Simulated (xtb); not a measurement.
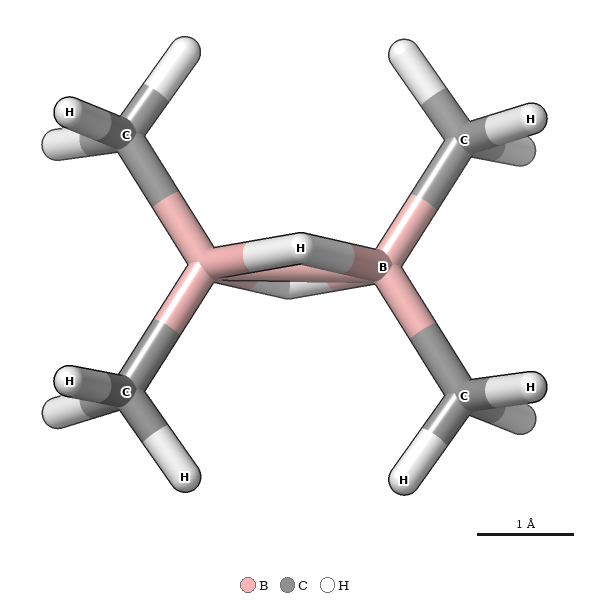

**Figure 1.** The structure as given in the input (stick view, seen at a tilt). Bond lengths as drawn: B–B 1.85 Å, B–C 1.60 Å, B–H 1.33 Å and C–H 1.09 Å.

# C₄H₁₄B₂: frequency calculation (part 1 of 2)

System: C₄H₁₄B₂.
Method: GFN2-xTB (xtb 6.7.1).

The geometry was optimised with GFN2-xTB.

**Input (input.xyz)**
```
20
(Me2B-mu-H)2
B      0.53780000     0.40902600     0.62884100
C     -0.07839600     1.18891900     1.88650400
C      2.13677100     0.37584000     0.52016300
H      0.01793300    -0.81098400     0.51205600
B     -0.53796400    -0.40868200    -0.62899200
C     -2.13694800    -0.37592700    -0.52042100
C      0.07857300    -1.18878300    -1.88634600
H     -0.01818000     0.81150900    -0.51207900
H      0.23240700     2.23235100     1.89653600
H      0.26632900     0.76016600     2.82606800
H     -1.16545900     1.18021600     1.91243100
H      2.55130200     1.38133600     0.46949700
H      2.58353800    -0.09328800     1.39524700
H      2.50143700    -0.16313200    -0.35101200
H     -2.58422300     0.08677900    -1.39866200
H     -2.55063300    -1.38142200    -0.46276700
H     -2.50191700     0.16867300     0.34713600
H      1.16563100    -1.17938400    -1.91232200
H     -0.26650700    -0.76075100    -2.82612100
H     -0.23149400    -2.23245000    -1.89576900
```

**File xcontrol**
```
$hess
   sccacc=30
$end
```

Run as:
```bash
xtb input.xyz --input xcontrol --gfn 2 --hess --parallel 1 > input.out 2> xtb.err
```

**What the program printed**
```
* xtb version 6.7.1
   ID    Z sym.   atoms
    1    5 B      1, 5
    2    6 C      2, 3, 6, 7
    3    1 H      4, 8-20

           -------------------------------------------------
          |                Calculation Setup                |
           -------------------------------------------------

          program call               : xtb input.xyz --input xcontrol --gfn 2 --hess --parallel 1
          coordinate file            : input.xyz
          omp threads                :                     1

molecular fragmentation (1/2 indicates fragments):
11111112111111111111
# atoms in fragment 1/2:    19     1
 fragment masses (1/2) :       82.77        1.01
CMA distance (Bohr)    :   1.836
constraining FC (au)   :  0.0500

           -------------------------------------------------
          |                 G F N 2 - x T B                 |
           -------------------------------------------------

      * Hamiltonian:
        H0-scaling (s, p, d)           1.850000    2.230000    2.230000
        zeta-weighting                 0.500000
      * Dispersion:
        s8                             2.700000
        a1                             0.520000
        a2                             5.000000
        s9                             5.000000
      * Repulsion:
        kExp                           1.500000    1.000000
        rExp                           1.000000
      * Coulomb:
        alpha                          2.000000
        third order                    shell-resolved
        anisotropic                    true
        a3                             3.000000
        a5                             4.000000
        cn-shift                       1.200000
        cn-exp                         4.000000
        max-rad                        5.000000

          ...................................................
          :                      SETUP                      :
          :.................................................:
          :  # basis functions                  38          :
          :  # atomic orbitals                  38          :
          :  # shells                           26          :
          :  # electrons                        36          :
          :  max. iterations                   250          :
          :  Hamiltonian                  GFN2-xTB          :
          :  restarted?                      false          :
          :  GBSA solvation                  false          :
          :  PC potential                    false          :
          :  electronic temp.          300.0000000     K    :
          :  accuracy                    1.0000000          :
          :  -> integral cutoff          0.2500000E+02      :
          :  -> integral neglect         0.1000000E-07      :
          :  -> SCF convergence          0.1000000E-05 Eh   :
          :  -> wf. convergence          0.1000000E-03 e    :
          :  Broyden damping             0.4000000          :
          :  net charge                          0          :
          :  unpaired electrons                  0          :
          ...................................................

 iter      E             dE          RMSdq      gap      omega  full diag
   1    -17.8531991 -0.178532E+02  0.607E+00    7.99       0.0  T
   2    -18.3086774 -0.455478E+00  0.472E+00    4.43       1.0  T
   3    -18.3736986 -0.650212E-01  0.241E+00    5.76       1.0  T
   4    -18.3648302  0.886844E-02  0.980E-01    5.24       1.0  T
   5    -18.3891219 -0.242918E-01  0.180E-01    5.71       1.0  T
   6    -18.3890166  0.105372E-03  0.869E-02    5.68       1.0  T
   7    -18.3891340 -0.117407E-03  0.208E-02    5.70       1.1  T
   8    -18.3891339  0.865291E-07  0.125E-02    5.70       1.8  T
   9    -18.3891372 -0.334406E-05  0.461E-03    5.71       4.9  T
  10    -18.3891378 -0.566416E-06  0.703E-04    5.71      31.8  T
  11    -18.3891378 -0.742675E-08  0.234E-04    5.71      95.6  T

   *** convergence criteria satisfied after 11 iterations ***

         #    Occupation            Energy/Eh            Energy/eV
      -------------------------------------------------------------
         1        2.0000           -0.5707244             -15.5302
       ...           ...                  ...                  ...
        12        2.0000           -0.4435327             -12.0691
        13        2.0000           -0.4394296             -11.9575
        14        2.0000           -0.4386556             -11.9364
        15        2.0000           -0.4093542             -11.1391
        16        2.0000           -0.4041286             -10.9969
        17        2.0000           -0.3991911             -10.8625
        18        2.0000           -0.3937681             -10.7150 (HOMO)
        19                         -0.1839783              -5.0063 (LUMO)
        20                          0.0775424               2.1100
        21                          0.0943165               2.5665
        22                          0.1316164               3.5815
        23                          0.1679074               4.5690
       ...                                ...                  ...
        38                          0.3961534              10.7799
      -------------------------------------------------------------
                  HL-Gap            0.2097898 Eh            5.7087 eV
             Fermi-level           -0.2888732 Eh           -7.8606 eV

 SCC (total)                   0 d,  0 h,  0 min,  0.013 sec
 SCC setup                      ...        0 min,  0.000 sec (  1.009%)
 Dispersion                     ...        0 min,  0.000 sec (  1.021%)
 classical contributions        ...        0 min,  0.000 sec (  0.317%)
 integral evaluation            ...        0 min,  0.001 sec ( 11.313%)
 iterations                     ...        0 min,  0.007 sec ( 49.718%)
 molecular gradient             ...        0 min,  0.005 sec ( 35.321%)
 printout                       ...        0 min,  0.000 sec (  1.165%)

         :::::::::::::::::::::::::::::::::::::::::::::::::::::
         ::                     SUMMARY                     ::
         :::::::::::::::::::::::::::::::::::::::::::::::::::::
         :: total energy             -18.128717436642 Eh    ::
         :: gradient norm              0.000030901103 Eh/a0 ::
         :: HOMO-LUMO gap              5.708670866775 eV    ::
         ::.................................................::
         :: SCC energy               -18.389077195984 Eh    ::
         :: -> isotropic ES            0.051102725700 Eh    ::
         :: -> anisotropic ES          0.007584210211 Eh    ::
         :: -> anisotropic XC          0.010261526017 Eh    ::
         :: -> dispersion             -0.010795935315 Eh    ::
         :: repulsion energy           0.260359759341 Eh    ::
         :: add. restraining           0.000000000000 Eh    ::
         :: total charge              -0.000000000000 e     ::
         :::::::::::::::::::::::::::::::::::::::::::::::::::::

           -------------------------------------------------
          |                Numerical Hessian                |
           -------------------------------------------------
step length          :   0.00500
SCC accuracy         :  30.00000
Hessian scale factor :   1.00000
frozen atoms in %    :   0.00000    0
RMS gradient         :   0.00003
estimated CPU  time      0.02 min

writing file <hessian>.

 projected vibrational frequencies (cm⁻¹)
eigval :       -0.00    -0.00     0.00     0.00     0.00     0.00
eigval :      111.72   112.24   129.12   130.70   140.80   161.62
eigval :      253.94   288.52   294.95   304.32   314.20   442.77
eigval :      747.78   790.52   823.90   828.82   831.80   836.89
eigval :      856.26   939.70   959.03   978.10  1036.69  1056.71
eigval :     1111.65  1134.01  1154.58  1248.50  1399.80  1410.01
eigval :     1411.25  1417.53  1503.22  1509.02  1510.40  1510.91
eigval :     1511.58  1515.61  1516.54  1523.00  1533.37  1808.89
eigval :     3010.43  3011.31  3013.76  3016.04  3017.93  3018.54
eigval :     3023.56  3024.67  3030.88  3031.16  3034.26  3036.56
           -------------------------------------------------
          |                Property Printout                |
           -------------------------------------------------

    * Orbital Energies and Occupations

         #    Occupation            Energy/Eh            Energy/eV
      -------------------------------------------------------------
         1        2.0000           -0.5707264             -15.5303
       ...           ...                  ...                  ...
         6        2.0000           -0.4734047             -12.8820
         7        2.0000           -0.4697143             -12.7816
         8        2.0000           -0.4612810             -12.5521
         9        2.0000           -0.4585340             -12.4773
        10        2.0000           -0.4559820             -12.4079
        11        2.0000           -0.4438326             -12.0773
        12        2.0000           -0.4435331             -12.0692
        13        2.0000           -0.4394309             -11.9575
        14        2.0000           -0.4386561             -11.9364
        15        2.0000           -0.4093564             -11.1392
        16        2.0000           -0.4041313             -10.9970
        17        2.0000           -0.3991935             -10.8626
        18        2.0000           -0.3937701             -10.7150 (HOMO)
        19                         -0.1839846              -5.0065 (LUMO)
        20                          0.0775370               2.1099
        21                          0.0943142               2.5664
        22                          0.1316133               3.5814
        23                          0.1679048               4.5689
        24                          0.1800822               4.9003
        25                          0.1887465               5.1361
        26                          0.1958793               5.3301
        27                          0.2156800               5.8690
        28                          0.2313631               6.2957
        29                          0.2322181               6.3190
       ...                                ...                  ...
        38                          0.3961482              10.7797
      -------------------------------------------------------------
                  HL-Gap            0.2097855 Eh            5.7086 eV
             Fermi-level           -0.2888773 Eh           -7.8608 eV

     #   Z          covCN         q      C6AA      α(0)
     1   5 B        4.190     0.189    19.547     7.124
     2   6 C        3.670    -0.186    24.430     7.086
     3   6 C        3.670    -0.186    24.430     7.086
     4   1 H        1.557     0.034     2.508     2.472
     5   5 B        4.190     0.189    19.547     7.124
     6   6 C        3.670    -0.186    24.430     7.086
     7   6 C        3.670    -0.186    24.430     7.086
     8   1 H        1.557     0.034     2.508     2.472
     9   1 H        0.925     0.028     2.613     2.528
    10   1 H        0.925     0.028     2.613     2.528
    11   1 H        0.925     0.018     2.761     2.599
    12   1 H        0.925     0.028     2.613     2.528
    13   1 H        0.925     0.028     2.613     2.528
    14   1 H        0.925     0.018     2.761     2.599
    15   1 H        0.925     0.028     2.613     2.528
    16   1 H        0.925     0.028     2.613     2.528
    17   1 H        0.925     0.018     2.761     2.599
    18   1 H        0.925     0.018     2.761     2.599
    19   1 H        0.925     0.028     2.613     2.528
    20   1 H        0.925     0.028     2.613     2.528

 Mol. C6AA /au·bohr⁶  :       2629.671276
 Mol. C8AA /au·bohr⁸  :      57998.197844
 Mol. α(0) /au        :         78.150955

Wiberg/Mayer (AO) data.
largest (>0.10) Wiberg bond orders for each atom

 ---------------------------------------------------------------------------
     #   Z sym  total        # sym  WBO       # sym  WBO       # sym  WBO
```

The xtb run behind this (20 atoms in its input) took 1.5 s of wall time on one thread of Intel Xeon at 2.5 GHz (Skylake/Cascade Lake). The host was shared with other jobs.
